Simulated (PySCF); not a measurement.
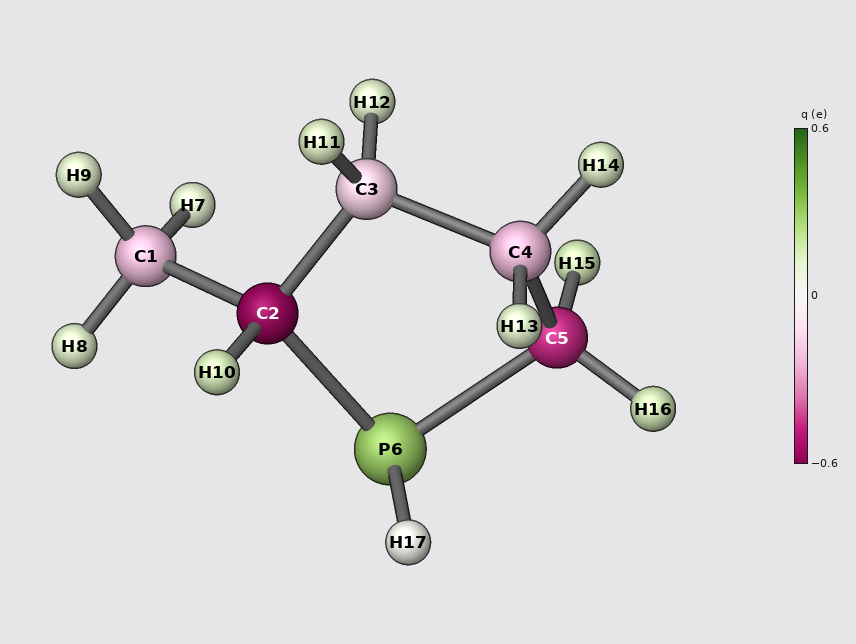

Atoms are coloured by their Mulliken charges. Computed geometry: GFN2-xTB optimisation. No frequency run is at hand to confirm it as a minimum. Level of theory: PBE0/pcSseg-1, gas phase (PySCF 2.14.0).

List the Mulliken charges.

| atom | value (e) |
| --- | --- |
| C1 | −0.20 |
| C2 | −0.57 |
| C3 | −0.15 |
| C4 | −0.21 |
| C5 | −0.46 |
| P6 | 0.29 |
| H7 | 0.11 |
| H8 | 0.12 |
| H9 | 0.11 |
| H10 | 0.15 |
| H11 | 0.13 |
| H12 | 0.11 |
| H13 | 0.12 |
| H14 | 0.12 |
| H15 | 0.15 |
| H16 | 0.15 |
| H17 | 0.03 |

Mulliken values depend strongly on the basis set and can even reverse the polarity of a bond. The geometry is semi-empirical. Around P such bond lengths and angles can be off by a tenth of an ångström or more and by several degrees, and values that hang on the shape move with them.

The PBE0/pcSseg-1 NMR shielding run behind this (17 atoms in its input) took 19 s on one thread of Arm Neoverse V1, with a peak memory of 0.84 GiB. The host was shared with other jobs, which can slow a run.
